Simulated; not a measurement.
```
atom    x (Å)    y (Å)    z (Å)
   C  -0.5896   1.7002   1.5021
   C  -3.3331   0.7663  -0.3899
  Al  -1.6095   0.3406   0.4271
   B  -0.6625   0.9618   2.8254
   S  -0.7438  -1.6610   0.1224
   H  -1.6622   1.0389   3.5258
   H   0.2187   0.1896   3.1679
   H   0.3920   1.7828   0.9914
   H  -1.2327   2.5920   1.3546
   H  -3.7415  -0.0771  -0.9818
   H  -3.2588   1.6508  -1.0574
   H  -4.0739   1.0216   0.3982
   H   0.3245  -1.4162   0.9330
```

Geometry: PBE-D3(BJ)/def2-SVP.

Computed with isolated molecule in a Gaussian basis; Kohn-Sham density functional theory, functional PBE0.

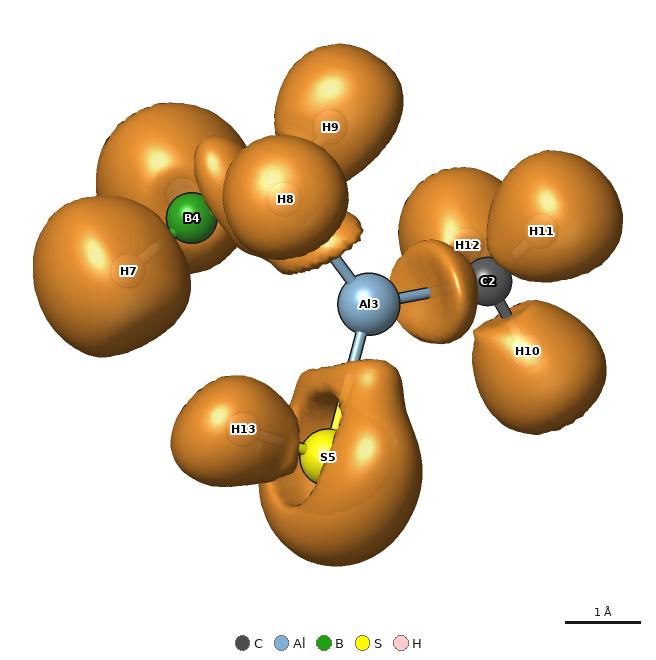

C2H8AlBS (SMILES B[CH2][Al]([CH3])[SH]). Isosurface of the ELF at 0.8 (orange), seen at a tilt. Only the valence region is drawn (cores and ρ < 0.01 e/Å³ removed).

Q: Identify the bonds, lone pairs and shells in this picture.

A: The surface consists of one region between bonded Al–C atoms (shared pairs), one region between bonded B–C atoms (shared pairs), eight regions around hydrogen nuclei and one region on S in which the atom's valence shell and bonds are merged.

Values along some short contacts:
C–B (1.52 Å): the ELF peaks at about 0.95 between the atoms: localised, covalent bonding. C–Al (1.95 Å): the ELF peaks at about 0.95 between the atoms: a shared but strongly polarised pair.

The run behind this (13 atoms in its input) took 3.6 s (wall time) on 2 threads of Intel Xeon 6975P-C (Granite Rapids). Command: `dft run input.yaml --threads 2 --pin off --max-ram 5220MiB --events-out events.jsonl --progress --plain --runs-dir runs`. The host was shared, and the program was a development build.
